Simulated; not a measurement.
GaN: single-point calculation

- system: GaN (F-43m, 2 atoms in the cell)
- method: DFT, LDA, plane waves, PAW, no spin polarisation

The structure was built on a prototype by a generator. Some settings of this run were made unusual or wrong on purpose. The geometry comes from this level: r2SCAN. Figures and captions count atoms from 1; the log counts them from 0 in places.

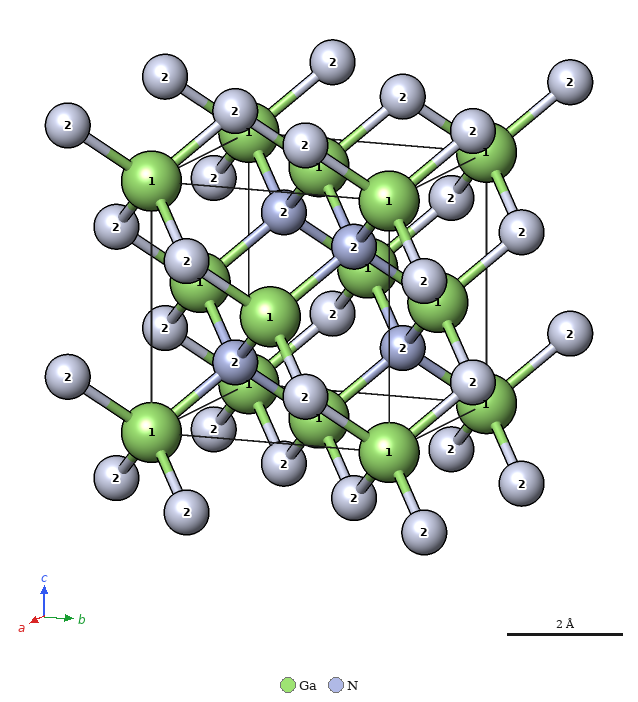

The structure (ball-and-stick view of the cell 4 times as large as that of the calculation, set on its symmetry axes, seen slightly off an axis; neighbours outside the cell are drawn fainter; atoms are numbered from 1 in the order of the input).

The input
```yaml
crystal:
  lattice:
    - [0.0, 2.2489525415, 2.2489525415]
    - [2.2489525415, 0.0, 2.2489525415]
    - [2.2489525415, 2.2489525415, 0.0]
  atoms:
    - { symbol: Ga, position: [0.0, 0.0, 0.0] }
    - { symbol: "N", position: [0.25, 0.25, 0.25] }
kpoints:
  mp_grid: { grid: [8, 8, 8] }
hamiltonian:
  xc: lda
scf:
  occupations: { method: fixed }
output:
  optics:
    e_range: [0.5, 6]
    de: 40
    sigma: 0.03
    scissors: 0.3
    scheme: fermi_dirac
    bands: auto
  write_density: true
  write_potential: true
  elf: true
  volumetric_format: npy
```

Run as:
```bash
dft run input.yaml --threads 4 --pin off --max-ram 3686MiB --backend cpu --events-out ev --progress --plain --runs-dir out
```

The program's output
```
Engine: dft, aarch64-unknown-linux-gnu
Pseudopotentials: kind: paw
Pseudopotential: Ga, paw, valence charge 13, recommended cutoff 420 eV (normal), Ga.paw
Pseudopotential: N, paw, valence charge 5, recommended cutoff 420 eV (normal), N.paw
Functional definition: SPW92
  exchange = slater_x
  correlation = pw_c
Crystal: 2 atoms, lattice volume = 22.749 Å³
Basis set: ecut = 420 eV, 459 PW (Γ)
Bands: 13, of which v1, the nominal top of the filled ones, is band 9 counted from 1 (8 counted from 0)
Symmetry: 24 space group operations
Space group: F-43m (ITA 216), of the structure as read, at distance tolerance 2.8e-5 Å
k-points: 29 of 512 (time reversal used)
Non-local potential: Ga, projectors of the file, l = 0: 2, l = 1: 2, l = 2: 3, l = 3: 1
Non-local potential: N, projectors of the file, l = 0: 2, l = 1: 2, l = 2: 1
PAW form: soft (Blöchl's): semilocal exchange-correlation on the pseudo side does not see the compensation charge
PAW frozen core: Ga, regenerated for the run's functional, and the local potential with it (the file was generated under x = pbe(κ = 0.804, μ = 0.2195149727645171), c = pbe(β = 0.06672455060314922))
PAW frozen core: N, regenerated for the run's functional, and the local potential with it (the file was generated under x = pbe(κ = 0.804, μ = 0.2195149727645171), c = pbe(β = 0.06672455060314922))
PAW one-centre angular grid: Ga, 590 points (default); XC on 64 Gauss nodes
PAW one-centre angular grid: N, 110 points (default); XC on 64 Gauss nodes
Initial density: superposition of atomic densities (neutral atoms: chi_scale 0, normalization atom), corrected by the library's trained network
Initial wavefunctions: pseudopotential atomic-orbital guess
Functional: x = slater, c = lda
SCF iter   1: F=—  HF=-4082.083136 eV  |F-HF|=—  |Δ(HF+E_count)|=         —  Δρ=1.32e-2  dr2=3.78e-2  ethr=1.77e-3  ⟨swp⟩=4.2  Hψ=1715  notcnv=0  defer=43
preconditioner: auto → none  [insulator: Δε(μ)=1.665 eV  Ē_g=18.674 eV  n_scr=8 (ndim 8)  ℏωp=33.0 eV  f_vac=0.001  ε∞_Penn≈4.1]
SCF iter   2: F=—  HF=-4082.074208 eV  |F-HF|=—  |Δ(HF+E_count)|=   8.93e-3  Δρ=6.65e-3  dr2=7.12e-3  ethr=2.10e-4  ⟨swp⟩=2.4  Hψ=778  notcnv=0  defer=56
SCF iter   3: F=—  HF=-4082.072059 eV  |F-HF|=—  |Δ(HF+E_count)|=   2.15e-3  Δρ=1.70e-3  dr2=2.67e-4  ethr=3.95e-5  ⟨swp⟩=2.0  Hψ=517  notcnv=0  defer=56
SCF iter   4: F=—  HF=-4082.071955 eV  |F-HF|=—  |Δ(HF+E_count)|=   1.04e-4  Δρ=5.94e-4  dr2=2.54e-5  ethr=1.48e-6  ⟨swp⟩=2.9  Hψ=674  notcnv=0  defer=56
SCF iter   5: F=—  HF=-4082.071941 eV  |F-HF|=—  |Δ(HF+E_count)|=   1.46e-5  Δρ=3.53e-5  dr2=1.45e-7  ethr=1.41e-7  ⟨swp⟩=2.1  Hψ=610  notcnv=0
SCF iter   6: F=—  HF=-4082.071935 eV  |F-HF|=—  |Δ(HF+E_count)|=   5.39e-6  Δρ=7.62e-6  dr2=6.41e-9  ethr=8.07e-10  ⟨swp⟩=2.4  Hψ=588  notcnv=0
SCF iter   7: F=—  HF=-4082.071935 eV  |F-HF|=—  |Δ(HF+E_count)|=  8.83e-10  Δρ=1.50e-6  dr2=2.38e-10  ethr=3.56e-11  ⟨swp⟩=2.1  Hψ=474  notcnv=0
SCF iter   8: F=-4082.071935 eV  HF=-4082.071935 eV  |F-HF|=0.00e0  |Δ(HF+E_count)|=  3.91e-11  Δρ=3.77e-8  dr2=1.06e-13  ethr=1.00e-12  ⟨swp⟩=1.9  Hψ=1506  notcnv=0
SCF 1 converged in 8 iterations: F = -4082.071935 eV  dr2 = 1.06e-13
  greatest PAW one-centre occupation: 0.996 electrons in one spin orbital (limit 2), on the Ga atom at site 0 (counted from 0), in its partial waves of l = 2
```

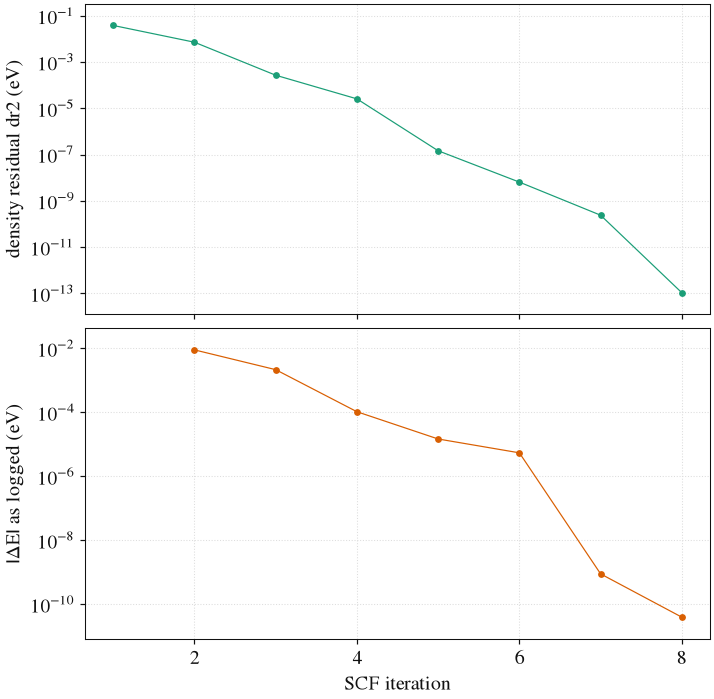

Convergence of the self-consistent field: density residual dr2 and size of the energy change against the SCF iteration. The residual falls at every step.

```
NSCF: frozen V_eff on 29 k-points
Optics k sum: 0 of 29 k-points
Optics k sum: 2 of 29 k-points
Optics k sum: 3 of 29 k-points
Optics k sum: 5 of 29 k-points
Optics k sum: 6 of 29 k-points
Optics k sum: 8 of 29 k-points
Optics k sum: 9 of 29 k-points
Optics k sum: 11 of 29 k-points
Optics k sum: 12 of 29 k-points
Optics k sum: 14 of 29 k-points
Optics k sum: 15 of 29 k-points
Optics k sum: 16 of 29 k-points
Optics k sum: 18 of 29 k-points
Optics k sum: 19 of 29 k-points
Optics k sum: 21 of 29 k-points
Optics k sum: 22 of 29 k-points
Optics k sum: 24 of 29 k-points
Optics k sum: 25 of 29 k-points
Optics k sum: 27 of 29 k-points
Optics k sum: 28 of 29 k-points
Optics k sum: 29 of 29 k-points
Optics k sum: 0 of 29 k-points
Optics k sum: 2 of 29 k-points
Optics k sum: 3 of 29 k-points
Optics k sum: 5 of 29 k-points
Optics k sum: 6 of 29 k-points
Optics k sum: 8 of 29 k-points
Optics k sum: 9 of 29 k-points
Optics k sum: 11 of 29 k-points
Optics k sum: 12 of 29 k-points
Optics k sum: 14 of 29 k-points
Optics k sum: 15 of 29 k-points
Optics k sum: 16 of 29 k-points
Optics k sum: 18 of 29 k-points
Optics k sum: 19 of 29 k-points
Optics k sum: 21 of 29 k-points
Optics k sum: 22 of 29 k-points
Optics k sum: 24 of 29 k-points
Optics k sum: 25 of 29 k-points
Optics k sum: 27 of 29 k-points
Optics k sum: 28 of 29 k-points
Optics k sum: 29 of 29 k-points
SCF converged after 8 iterations
Free energy (F): -4082.071935 eV
Harris-Foulkes:  -4082.071935 eV  (|F-HF|=0.00e0)
Internal energy: -4082.071935 eV  (E = F + TS)
E sigma→0 (E₀):  -4082.071935 eV
Fermi energy:    9.372841 eV
--- Per-component energies (eV) ---
  E_band       = -11.651713
  E_kinetic    = 246.747318
  E_local      = -1948.527551  (includes V_loc(G=0)·N_el)
  E_nonlocal   = 477.509991
  E_hartree    = 893.811481
  E_xc         = -127.769572
  E_vxc        = -134.116021  (∫ρ·V_xc dr)
  E_paw        = -2035.007006  (= ΣΔE_a)
  E_vpaw       = -440.888518  (= ΣTr[D̂ρ^β])
  E_aug_tail   = 0.000109  (compensation charges beyond the density's cutoff)
  E_ewald      = -1590.645230
  E_core_change = 1.808524  (= ΣΔE_core)
  E_smearing   = -0.000000  (= −TS)
  E_closure    = 0.000000  (closes the sum)
  Σ components = -4082.071935   (vs F -4082.071935, Δ=0.00e0)
--- Band table (eV; the first three rows and the last of 29) ---
  k-point 0: bands = ["-6.4855", "-4.2200", "-4.2200", "-4.2200", "-3.8987", "-3.8987", "9.3728", "9.3728", "9.3728", "11.1443", "19.5283", "19.5283", "19.5283"]
  k-point 1: bands = ["-6.3154", "-4.1992", "-4.1992", "-4.1518", "-3.9004", "-3.9004", "7.8511", "9.2078", "9.2078", "12.2655", "18.8199", "19.7679", "19.7679"]
  k-point 2: bands = ["-5.9483", "-4.1586", "-4.1586", "-3.8940", "-3.8940", "-3.8234", "5.4927", "8.8417", "8.8417", "13.4182", "18.0189", "19.9957", "19.9957"]
  k-point 28: bands = ["-5.4752", "-4.0733", "-4.0456", "-3.8892", "-3.8884", "-1.7250", "3.5688", "5.6073", "5.6553", "15.5054", "17.6569", "19.5682", "20.3087"]
```

File rho_z.tsv
```
# z_ang	rho[e/angstrom^3]
# format = dft-planar-average/11
# lattice	0.000000000	2.248952542	2.248952542
# lattice	2.248952542	0.000000000	2.248952542
# lattice	2.248952542	2.248952542	0.000000000
# sites	2
# site	31	0.000000000	0.000000000	0.000000000
# site	7	1.124476271	1.124476271	1.124476271
0.000000	2.187590e0
0.132521	2.055564e0
0.265042	1.664071e0
0.397562	1.270231e0
0.530083	1.011272e0
0.662604	8.709408e-1
0.795125	7.847478e-1
0.927646	7.086618e-1
1.060166	6.245677e-1
1.192687	5.292943e-1
1.325208	4.303095e-1
1.457729	3.413659e-1
1.590250	2.715965e-1
1.722770	2.216867e-1
1.855291	1.896193e-1
1.987812	1.736356e-1
2.120333	1.734665e-1
2.252854	1.918547e-1
2.385374	2.368439e-1
2.517895	3.315264e-1
2.650416	5.248604e-1
2.782937	8.787191e-1
2.915458	1.395792e0
3.047978	1.921255e0
```

File v_z.tsv
```
# z_ang	v_es[eV]	v_tot[eV]
# format = dft-planar-average/11
# xc	lda
# density_cutoff_ev	1680
# datasets	Ga=:simpson_from_first_knot:soft:shift=-2981024	N=:simpson_from_first_knot:soft:shift=-528844
# lattice	0.000000000	2.248952542	2.248952542
# lattice	2.248952542	0.000000000	2.248952542
# lattice	2.248952542	2.248952542	0.000000000
# sites	2
# site	31	0.000000000	0.000000000	0.000000000
# site	7	1.124476271	1.124476271	1.124476271
0.000000	2.527637e0	-1.052340e1
0.132521	1.493442e0	-1.195474e1
0.265042	3.203860e-1	-1.338453e1
0.397562	-7.301878e-1	-1.451831e1
0.530083	-1.371085e0	-1.506110e1
0.662604	-1.343193e0	-1.477535e1
0.795125	-4.922123e-1	-1.354494e1
0.927646	1.158886e0	-1.142753e1
1.060166	3.378403e0	-8.675494e0
1.192687	5.779887e0	-5.690229e0
1.325208	8.017022e0	-2.838923e0
1.457729	9.888536e0	-3.541179e-1
1.590250	1.120054e1	1.527684e0
1.722770	1.178444e1	2.589483e0
1.855291	1.170996e1	2.857243e0
1.987812	1.116648e1	2.486355e0
2.120333	1.017041e1	1.469102e0
2.252854	8.841986e0	-8.645974e-2
2.385374	7.446475e0	-1.907535e0
2.517895	6.191586e0	-3.747773e0
2.650416	5.170340e0	-5.445986e0
2.782937	4.376175e0	-6.934000e0
2.915458	3.777846e0	-8.186669e0
3.047978	3.256255e0	-9.293290e0
```

What the run reported

| quantity | value |
| --- | --- |
| outcome | converged |
| space group (tolerance 0.01 Å) | F-43m (216) |
| electrons treated | 18 |
| free energy | −4082.0719 eV |
| Fermi energy | 9.373 eV |
| gap on the k-point mesh | 1.77 eV |
| hardware | 4 threads of Arm Neoverse N1, 16 GiB of memory available, shared host |
| wall time | 13 s (CPU time 50 s) |
| peak memory | 0.57 GiB |

Some settings of this run were drawn to be unusual or wrong. It converged; results that depend on the unusual settings are not reference values.
